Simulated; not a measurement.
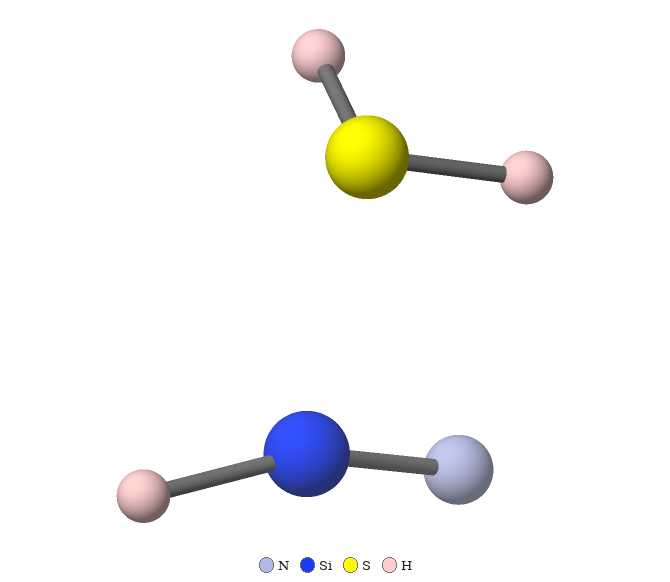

The picture comes from a calculation with the program.

A ball-and-stick model of a molecule.

Q: What is the molecular formula?

A: H3NSSi, 6 atoms: 3 hydrogen, 1 nitrogen, 1 sulfur and 1 silicon. Judged by distances it falls into 2 fragments: HNSi, H2S.

Q: How many sets of symmetry-equivalent atoms are there?

A: 6: 1 N, 1 Si, 1 S, 1 H, 1 H, 1 H.

Q: What is the point group of this geometry?

A: C1.

Q: How many bonds of each kind are drawn?

A: 2 S–H, 1 N–Si, 1 Si–H. Sticks follow a distance rule.

The run behind this (6 atoms in its input) took 17 s on 2 threads of Arm Neoverse V2. The host was shared with other jobs. The program was a development build.
